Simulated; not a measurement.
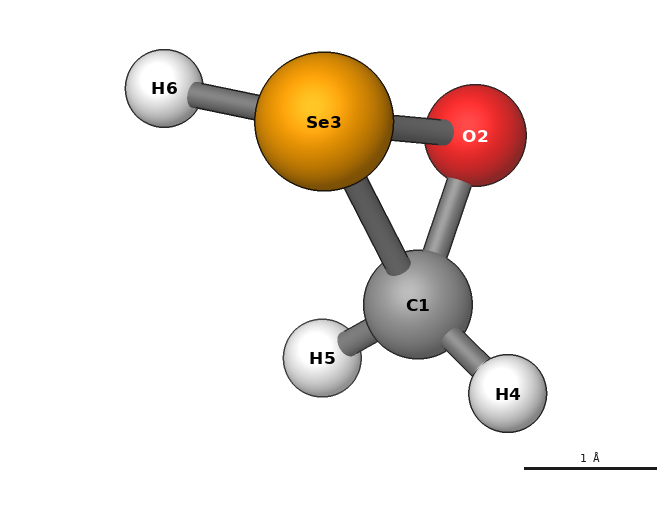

The view is orthographic, and the bar gives the scale. The species has charge +1 and is a spin singlet. The computed structure is the end point of a PBE0-D4/def2-TZVP optimisation. No frequency run is at hand to confirm it as a minimum.

Write Cartesian coordinates in Å in the frame of the picture: x to the right, y up, z towards the viewer, origin at the mean of the atomic positions.

```xyz
6
CH3OSe
C    0.37  -0.54  -0.19
O    0.81   0.74  -0.41
Se  -0.34   0.85   0.99
H    1.06  -1.21   0.33
H   -0.35  -0.94  -0.89
H   -1.55   1.10   0.17
```

Run time: the PBE0-D4/def2-TZVP run behind this (6 atoms in its input) took 10 s (wall time) on 2 threads of AMD EPYC 9R45. The host was shared, so the time is rough. The program was a development build.
